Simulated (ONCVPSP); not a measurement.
Ac: pseudopotential generation

- system: actinium (Ac, Z = 89), core [Xe] 4f14 5d10 6s2, reference valence 6p6 6d1 7s1 (an ion of charge +1), valence charge 9.
- method: ONCV potential, LDA (Perdew-Wang 92), fully relativistic, made with ONCVPSP 4.0.1

**The input**
```
# ATOM AND REFERENCE CONFIGURATION
# atsym  z   nc   nv     iexc    psfile
  Ac 89.00   14    3  -001012      upf
#
#   n    l    f
    1    0    2.00
    2    0    2.00
    2    1    6.00
    3    0    2.00
    3    1    6.00
    3    2   10.00
    4    0    2.00
    4    1    6.00
    4    2   10.00
    4    3   14.00
    5    0    2.00
    5    1    6.00
    5    2   10.00
    6    0    2.00
    6    1    6.00
    6    2    1.00
    7    0    1.00
#
# PSEUDOPOTENTIAL AND OPTIMIZATION
# lmax
    3
#
#   l,   rc,      ep,       ncon, nbas, qcut
    0    3.50    0.00    4    7    1.70
    1    2.35    0.00    3    7    6.20
    2    4.00    0.00    5   10    4.20
    3    3.50    0.29    4    7    2.90
#
# LOCAL POTENTIAL
# lloc, lpopt,  rc(5),   dvloc0
    4    5    2.30    6.00
#
# VANDERBILT-KLEINMAN-BYLANDER PROJECTORs
# l, nproj, debl
    0    3    2.10
    1    2    0.70
    2    2    1.80
    3    2    2.90
#
# MODEL CORE CHARGE
# icmod, fcfact, rcfact
    2    0.60    0.85
#
# LOG DERIVATIVE ANALYSIS
# epsh1, epsh2, depsh
   -2.00    5.00    0.02
#
# OUTPUT GRID
# rlmax, drl
    6.00    0.01
#
# TEST CONFIGURATIONS
# ncnf
    4
# nvcnf
#   n    l    f
    3
    6    1    6.00
    6    2    1.00
    7    0    2.00
#
    3
    6    1    6.00
    6    2    1.00
    7    0    0.00
#
    3
    6    1    6.00
    6    2    0.00
    7    0    0.00
#
    3
    6    1    6.00
    6    2    2.00
    7    0    1.00
#
```

Hardware: 1 CPU thread, shared host.

Run as:
```bash
oncvpspr.x < Ac.dat > Ac.out
```

**The program's output (extracts)**
```
ONCVPSP  (Optimized Norm-Conservinng Vanderbilt PSeudopotential)
relativistic version 4.0.1

#   n    l    f        energy (Ha)
    1    0    2.00    -3.9254463D+03
    2    0    2.00    -7.2410407D+02
    2    1    6.00    -5.7816754D+02    -6.9753137D+02
    3    0    2.00    -1.8067026D+02
    3    1    6.00    -1.4135548D+02    -1.6860758D+02
    3    2   10.00    -1.1637970D+02    -1.2200324D+02
    4    0    2.00    -4.5008024D+01
    4    1    6.00    -3.2647023D+01    -3.9637799D+01
    4    2   10.00    -2.2724868D+01    -2.4020395D+01
    4    3   14.00    -1.1081579D+01    -1.1407915D+01
    5    0    2.00    -9.8307639D+00
    5    1    6.00    -6.2268779D+00    -7.8059337D+00
    5    2   10.00    -3.0534160D+00    -3.2814540D+00
    6    0    2.00    -1.7056836D+00
    6    1    6.00    -8.9155042D-01    -1.1425866D+00
    6    2    1.00    -2.7348292D-01    -2.9044692D-01
    7    0    1.00    -3.2749531D-01

Reference configufation results
  iterations    24
  all-electron total energy (Ha)   -2.57726652D+04

Begin loop to  construct optimized pseudo wave functions
and semi-local pseudopoentials for all angular momenta

   Wellstate for l =  0  n = 10 kap= -1
     eigenvalue =   1.7725
     asymptotic potential =   2.2725
     half-point radius =  6.3386

   Wellstate for l =  0  n = 11 kap= -1
     eigenvalue =   3.8725
     asymptotic potential =   4.3725
     half-point radius =  5.5078

Calculating optimized projector #   1

 for l=   0

    Fraction of norm inside rc  0.371243
    Optimizing pswf for qcut=   1.71 a_B^-1,  ecut=   1.45 Ha
    Residual kinetic energy error=  1.72D-03 Ha
 ERROR pspot:  first pseudo wave function has node,          program will stop
 ERROR pspot: try changing psp parameters for this l
```

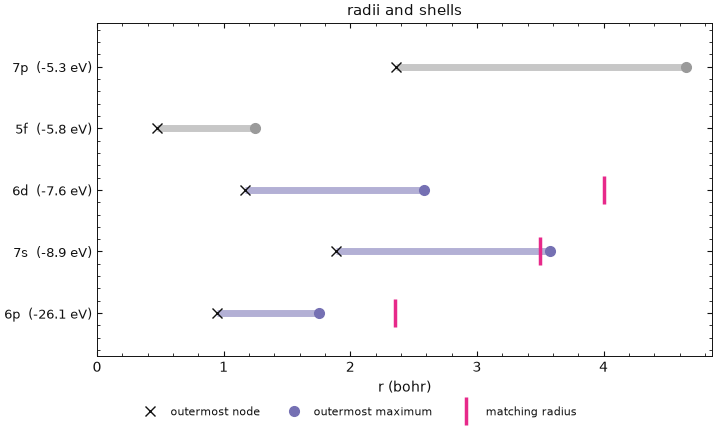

Fig. 1: Outer shells of the all-electron reference atom: each bar runs from the outermost node (or the nucleus) to the outermost maximum of u(r); the tick is the radius chosen for the pseudo-wave. Shells without a tick have no pseudo-wave of their own. Levels, nodes and maxima are from ld1.x, scalar-relativistic.

- Radii against the shells: 6p: 2.35 bohr, outside the maximum; 7s: 3.50 bohr, between node and maximum; 6d: 4.00 bohr, outside the maximum.

**Outcome**

| quantity | value |
| --- | --- |
| outcome | ended with an error |
| wall time | 0.56 s |

**Diagnosis**

The generator stopped with the message “ERROR pspot: first pseudo wave function has node, program will stop”. In words: the optimised pseudo-wave of the first projector has a node, so the radial equation cannot be inverted for a potential. It was at work on the s channel when it stopped.
